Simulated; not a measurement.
# NbIn2 in the AlB2 type: electron–phonon coupling and resistivity, part 3 of 4

How good a conductor is NbIn2 in the AlB2 type when only phonons scatter, and how much computing does the answer need?

DFT PBEsol, scalar-relativistic, plane waves, PAW; PAW set soft_1.

So far. Step 5 (Lattice stability: q 2×2×2, k 4×4×6): Among the solved wavevectors the lowest mode, translations apart, is -55 cm⁻¹, imaginary. Step 6 (Phonons by linear response: q 3×3×2, k 6×6×8): Among the solved wavevectors the lowest mode, translations apart, is 18.6 cm⁻¹, so these are real on this k mesh. The relaxed cell has a = 4.888, c = 2.899 Å (conventional setting).

The structure was built from a prototype and need not be the compound's stable phase.

### 7. Electron–phonon run: q 3×3×2, k 6×6×8, scattering 8×8×12

Phonons, couplings and the Boltzmann equation in one run.

Contents of input.yaml:

```yaml
crystal:
  lattice:
    - [4.8884644561, 0.0, 0.0]
    - [-2.444232228, 4.2335344045, 0.0]
    - [0.0, 0.0, 2.8992335142]
  atoms:
    - { symbol: Nb, position: [0.0, 0.0, 0.0] }
    - { symbol: In, position: [0.3333333333, 0.6666666667, 0.5] }
    - { symbol: In, position: [0.6666666667, 0.3333333333, 0.5] }
kpoints:
  mp_grid: { grid: [6, 6, 8] }
hamiltonian:
  xc: pbesol
  pseudopotentials: { kind: paw, paw: { folder: soft_1 }, xc_functional: pbe }
scf:
  occupations: { method: methfessel_paxton, width: 0.2 }
output:
  eigenvalues: true
phonons:
  method: dfpt
  qmesh: [3, 3, 2]
  temperatures: { t_max: 1000, t_step: 50 }
  qpath:
    path:
      - [[0.0, 0.0, 0.0], [0.5, 0.0, 0.0], [0.33333333, 0.33333333, 0.0], [0.0, 0.0, 0.0], [0.0, 0.0, 0.5], [0.5, 0.0, 0.5], [0.33333333, 0.33333333, 0.5], [0.0, 0.0, 0.5]]
      - [[0.5, 0.0, 0.5], [0.5, 0.0, 0.0]]
      - [[0.33333333, 0.33333333, 0.5], [0.33333333, 0.33333333, 0.0]]
    npoints: 10
  electrical_resistivity:
    mesh: [8, 8, 12]
    temperatures: [20.0, 50.0, 77.0, 100.0, 150.0, 200.0, 300.0, 400.0, 600.0, 800.0]
  superconductivity: { mesh: [8, 8, 12] }
```

Command:

```console
dft run input.yaml --threads 4 --pin off --max-ram 12288MiB --backend cpu --events-out ev --progress --plain --runs-dir out
```

Numbers of over 12 decimals in the logs are rounded to 6 here.

What it wrote:

```text
[...]
Crystal: 3 atoms, lattice volume = 60.001 Å³
Basis set: ecut = 420 eV, 1143 PW (Γ), exchange–correlation on 72×72×40 points (8 copies of the dense FFT grid, shifted against one another)
Bands: 24, of which v1, the nominal top of the filled ones, is band 20 counted from 1 (19 counted from 0)
Symmetry: 24 space group operations
k-points: 35 of 288
[...]
SCF iter   1: F=—  HF=-15546.472947 eV  |F-HF|=—  |Δ(HF+E_count)|=         —  Δρ=4.84e-2  dr2=1.70e0  ethr=3.10e-3  ⟨swp⟩=5.4  Hψ=3758  notcnv=0
[...]
SCF iter   9: F=-15545.836573 eV  HF=-15545.836573 eV  |F-HF|=0.00e0  |Δ(HF+E_count)|=  2.18e-11  S|Δr|=    0.00e0  Δρ=1.42e-7  dr2=8.08e-12  ethr=1.00e-12  ⟨swp⟩=4.0  Hψ=4013  notcnv=0
SCF 1 converged in 9 iterations: F = -15545.836573 eV  dr2 = 8.08e-12
[...]
SCF iter   1: F=—  HF=-15546.472947 eV  |F-HF|=—  |Δ(HF+E_count)|=         —  Δρ=4.84e-2  dr2=1.70e0  ethr=3.10e-3  ⟨swp⟩=5.4  Hψ=3758  notcnv=0
[...]
SCF iter   9: F=-15545.836573 eV  HF=-15545.836573 eV  |F-HF|=1.82e-12  |Δ(HF+E_count)|=  2.18e-11  S|Δr|=    0.00e0  Δρ=1.42e-7  dr2=8.10e-12  ethr=1.00e-12  ⟨swp⟩=1.1  Hψ=2535  notcnv=0
SCF 2 converged in 9 iterations: F = -15545.836573 eV  dr2 = 8.10e-12
[...]
SCF converged after 9 iterations
[...]
Free energy (F): -15545.836573 eV
[...]
Internal energy: -15545.838758 eV  (E = F + TS)
E sigma→0 (E₀):  -15545.837119 eV
Entropy (-TS):   0.002185 eV (0.728 meV/atom)
Fermi energy:    14.895846 eV
[...]
--- Band table (eV; the first three rows and the last of 35) ---
  k-point 0: bands = [... 16 lower, 11.5019, 12.7594, 12.7601, 16.0864, 16.0864, 17.2450, 17.2450, 19.0897]
  k-point 1: bands = [... 16 lower, 11.8213, 12.9896, 13.2819, 15.2749, 15.2749, 18.0433, 18.0433, 19.0033]
  k-point 2: bands = [... 16 lower, 12.7197, 13.7141, 14.0954, 14.1771, 14.1771, 17.4830, 18.5868, 18.5868]
  k-point 34: bands = [... 16 lower, 12.2671, 12.2671, 13.7129, 15.4450, 16.2731, 16.2731, 16.4124, 16.4124]
[...]
ASR residual: 1.391e-4 → 0.000e0 eV/Å²; symmetrization residual: 5.545e-7 eV/Å²
  ASR residual per site (eV/Å²): 1.39e-4 2.72e-5 2.72e-5
  Γ frequencies (cm⁻¹): 0.00 0.00 0.00 41.99 106.98 108.85 108.85 174.22 174.22
--- Phonons (arbitrary-q DFPT): 6 irreducible q on the 3×3×2 mesh ---
[...]
interpolated dispersion: 93 rows × 9 modes
[...]
--- Electrical resistivity: potentials and phonons of a 3×3×2 supercell ---
  scattering by harmonic phonons alone, with no dipole-dipole term; scattering by other electrons, impurities, surfaces and spin disorder is left out, and so is spin–orbit coupling
  the resistivity is that of a variational response, whose dependence on the energy is improved iteratively
  at the Fermi level of each mesh (of a tensor a third of its trace):
           mesh   spin    states/(eV spin)  plasma energy (eV)         λ      λ_tr    ħω_log (meV)
         8×8×12                     0.8448              4.1519    0.6831    0.8603          10.016
          4×4×6                     0.9304              4.1488    0.6327    0.8748          10.204
  resistivity on the deck's mesh, µΩ·cm:
     T (K)       trace/3  mesh converged            xx            yy            zz    lowest order   relaxation time
     20.00     3.9031e-1              no     5.1101e-1     5.1101e-1     1.4890e-1       8.4443e-1         4.3634e-1
     50.00      4.7260e0              no      5.9228e0      5.9228e0      2.3326e0        6.8536e0          5.0163e0
     77.00      1.0292e1              no      1.2789e1      1.2789e1      5.2997e0        1.3599e1          1.0859e1
    100.00      1.5012e1              no      1.8606e1      1.8606e1      7.8246e0        1.9273e1          1.5806e1
    150.00      2.4789e1              no      3.0669e1      3.0669e1      1.3029e1        3.1163e1          2.6054e1
    200.00      3.4131e1              no      4.2208e1      4.2208e1      1.7977e1        4.2641e1          3.5859e1
    300.00      5.2207e1              no      6.4536e1      6.4536e1      2.7551e1        6.5034e1          5.4851e1
    400.00      6.9917e1              no      8.6386e1      8.6386e1      3.6980e1        8.7268e1          7.3450e1
    600.00      1.0479e2              no      1.2932e2      1.2932e2      5.5731e1        1.3223e2          1.1001e2
    800.00      1.3899e2              no      1.7125e2      1.7125e2      7.4486e1        1.7792e2          1.4582e2
  mean free path at 20 K (of a tensor a third of its trace): 805 nm by what each carries, 485 by the Fermi surface alone
  Hall coefficient in a weak field at 20 K (a third of the trace): 8.693e-11 m³/C (how far it moves between the two finest meshes is not known); by each state's relaxation time: 1.989e-10 m³/C; by a constant relaxation time: -8.537e-10 m³/C
[...]
the resistivity times a path that all electrons share, by the Fermi surface of the deck's mesh alone (a third of the trace): 1.611e-15 Ω·m²
  not converged in the mesh (λ; λ_tr; the resistivity at 20 K by 58.54 %; the resistivity at 50 K by 8.38 %; the resistivity at 77 K by 3.78 %; the resistivity at 100 K by 3.37 %; the resistivity at 150 K by 3.84 %; the resistivity at 200 K by 5.25 %; the resistivity at 300 K by 6.95 %; the resistivity at 400 K by 7.59 %; the resistivity at 600 K by 7.94 %; the resistivity at 800 K by 8.32 %): between neighbouring me [...]
  vibrations of 18 cells: unjudged by the run; compare a larger repeat
  the changes of the potential over all sites missed a rigid shift's by 0.00 % (the site terms' by 0.01 %)
  between the force constants' wavevectors the phonons are obtained by Fourier interpolation alone: along a vector of fewer than three repeats the shortest translation of the supercell is 5.798 Å, and under 7.500 Å the phonon self-energy is left out by default: enlarge phonons.supercell (under dfpt, phonons.qmesh)
--- Superconductivity: potentials and phonons of a 3×3×2 supercell ---
           mesh         λ    ħω_log (meV)  μ* declared at (meV)
         8×8×12    0.6831          10.016               12.210
          4×4×6    0.6327          10.204               12.395
  λ by the species' shares of the modes' patterns: Nb 0.3551, In 0.3280
  with the Fermi level up to 24.2 meV (the hardest mode) off, states and modes as they are: density of states 0.8187 to 0.8618 /eV of one spin and cell, λ 0.6636 to 0.6956
  transition temperature on the deck's mesh (K), isotropic and anisotropic, restricted to the Fermi surface (FSR) and over the full bandwidth (FBW), and the last with the density of states resolved in a narrower window:
        μ*   McMillan   Allen–Dynes      iso. FSR      iso. FBW    aniso. FSR    aniso. FBW  narrow window
      0.08      4.473         4.656         4.363         4.362         5.034         5.033          5.032
      0.10      3.805         3.945         3.605         3.604         4.282         4.281          4.280
      0.12      3.178         3.286         2.923         2.923         3.598         3.598          3.597
      0.13      2.883         2.976         2.612         2.611         3.283         3.282          3.282
      0.14      2.599         2.680         2.320         2.319         2.984         2.984          2.984
      0.16      2.073         2.132         1.797         1.796         2.440         2.439          2.439
      0.20      1.197         1.226         0.984         0.981         1.554         1.551          1.553
  isotope coefficients −∂ln Tc/∂ln M under μ* = 0.13, the force constants as they are, of the isotropic transitions restricted to the Fermi surface and over the full bandwidth: Nb 0.255 and 0.255, In 0.147 and 0.147
  gaps at the Fermi level over the full bandwidth under μ* = 0.1, 1.070 K: 0.374 to 1.085 meV
[...]
not converged in the mesh (λ, the transition temperature): between neighbouring meshes, the two finest first, λ moves by 7.38 % and the anisotropic transition temperature over the full bandwidth at μ* = 0.13 by 15.61 %; converged means that the two finest part by at most 2.00 % and 5.00 %
  vibrations of 18 cells: unjudged by the run; compare a larger repeat
[...]
```

Run time: 2 min. Hardware: 4 threads of Arm Neoverse V2, shared host; peak memory 0.78 GiB.

This step gave:

```
resistivity at 300 K                 : 52.21 μΩ cm, mean of the axes
coupling constant λ                  : 0.6831
density of states at the Fermi level : 0.8448 states/eV a spin and cell
log mean phonon energy ħω_log        : 10.02 meV
transport coupling constant λ_tr     : 0.9916, 0.9916, 0.5977 (xx, yy, zz)
Drude plasma energy                  : 3.758, 3.758, 4.844 eV (xx, yy, zz)
resistivity times mean free path     : 18.82, 18.82, 10.71 × 10⁻¹⁶ Ω m² (xx, yy, zz)
second-moment phonon energy ħω₂      : 12.21 meV
```

The Eliashberg function α²F has structure finer than the step of the table below, so its rows give means over 1 meV, whole bins alone (the curve runs from 0.095 to 24.2 meV). Peaks (meV: height): α²F 5.6: 0.158, 9.9: 0.467, 11.5: 0.584, 15.4: 0.543, 22.4: 0.266; α²F tr 5.6: 0.194, 9.9: 0.716, 11.5: 0.834, 15.4: 0.479, 20.7: 0.218, 22.4: 0.267.

Eliashberg function α²F against phonon energy; means over each step:

| phonon energy (meV) | α²F | α²F tr |
| --- | --- | --- |
| 1 | 7.2e-4 | 0.00142 |
| 2 | 0.00768 | 0.0144 |
| 3 | 0.0227 | 0.0386 |
| 4 | 0.0646 | 0.0860 |
| 5 | 0.135 | 0.159 |
| 6 | 0.102 | 0.130 |
| 7 | 0.0351 | 0.0452 |
| 8 | 0.0581 | 0.0652 |
| 9 | 0.150 | 0.205 |
| 10 | 0.420 | 0.636 |
| 11 | 0.400 | 0.568 |
| 12 | 0.485 | 0.626 |
| 13 | 0.261 | 0.316 |
| 14 | 0.339 | 0.362 |
| 15 | 0.397 | 0.373 |
| 16 | 0.277 | 0.263 |
| 17 | 0.0517 | 0.0669 |
| 18 | 0.0474 | 0.0598 |
| 19 | 0.0613 | 0.0764 |
| 20 | 0.119 | 0.138 |
| 21 | 0.144 | 0.162 |
| 22 | 0.147 | 0.148 |
| 23 | 0.120 | 0.121 |

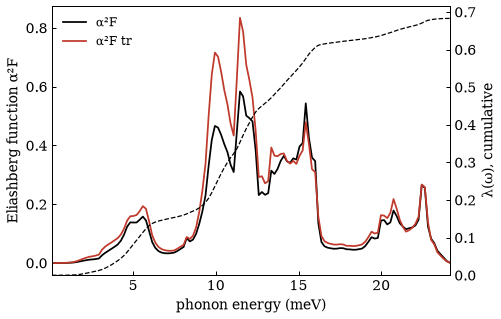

Eliashberg function α²F, plotted against phonon energy. The dashed line is the running λ.

By its own test the run is not converged in the mesh. λ = 0.683 and 52.2 μΩ cm at 300 K. The run's own test puts 7 % between its two finest meshes on the component of the resistivity at 300 K that moves most, so it is not converged.

### 8. Resistivity: scattering mesh 12×12×20

The next rung changes the scattering mesh, which samples the Fermi surface.

Edit input.yaml of step 7 so:

```diff
@@ -29,4 +29,4 @@
   electrical_resistivity:
-    mesh: [8, 8, 12]
+    mesh: [12, 12, 20]
     temperatures: [20.0, 50.0, 77.0, 100.0, 150.0, 200.0, 300.0, 400.0, 600.0, 800.0]
-  superconductivity: { mesh: [8, 8, 12] }
+  superconductivity: { mesh: [12, 12, 20] }
```

What it wrote:

```text
[...]
Crystal: 3 atoms, lattice volume = 60.001 Å³
Basis set: ecut = 420 eV, 1143 PW (Γ), exchange–correlation on 72×72×40 points (8 copies of the dense FFT grid, shifted against one another)
Bands: 24, of which v1, the nominal top of the filled ones, is band 20 counted from 1 (19 counted from 0)
Symmetry: 24 space group operations
k-points: 35 of 288
[...]
0.13      1.158         1.184         1.003         1.005         1.422         1.421          1.421
      0.14      0.976         0.996         0.833         0.836         1.231         1.232          1.231
      0.16      0.664         0.677         0.551         0.557         0.902         0.906          0.903
      0.20      0.243         0.247         0.196         0.203         0.439         0.448          0.441
[...]
vibrations of 18 cells: unjudged by the run; compare a larger repeat
[...]
[key lines of the parts left out:]
SCF converged after 9 iterations
Free energy (F): -15545.836573 eV
Fermi energy:    14.895846 eV
```

Wall time 2.6 min (4 threads); peak memory 1.2 GiB; 9.7 min of CPU time.

This step gave:

```yaml
resistivity_at_300_k: 45.69 μΩ cm, mean of the axes
coupling_constant_lambda: 0.531
density_of_states_at_the_fermi_level: 0.7118 states/eV a spin and cell
log_mean_phonon_energy_omega_log: 10.21 meV
transport_coupling_constant_lambda_tr: 0.7379, 0.7379, 0.4948 (xx, yy, zz)
drude_plasma_energy: 3.551, 3.551, 4.494 eV (xx, yy, zz)
resistivity_times_mean_free_path: 20.99, 20.99, 12.66 × 10⁻¹⁶ Ω m² (xx, yy, zz)
second_moment_phonon_energy_omega: 12.38 meV
```

By its own test the run is not converged in the mesh. λ = 0.531 and 45.7 μΩ cm at 300 K, against 0.683 and 52.2 in the run with q 3×3×2, k 6×6×8, scattering 8×8×12 (-22.3 % and -12.5 %). N(E_F) moves by -15.7 % and the coupling-weighted phonon energy by +1.4 %; λ goes as N/ω², which would give -18.0 % if the matrix elements stayed. The run's own test puts 24 % between its two finest meshes on the component of the resistivity at 300 K that moves most, more than that change. By the run's own test λ moves by 18 % between its two finest scattering meshes.

(Part 3 of 4 ends here.)

[Logs are printed without paths, hosts, clocks, repeated set-up lines and the standing remarks that a program may print on its own settings, such as how far it seeks lower states.]

[Hosts, paths, dates, database ids (printed as entryN), source tags and the programs' standing remarks are cut or masked in the printed files.]
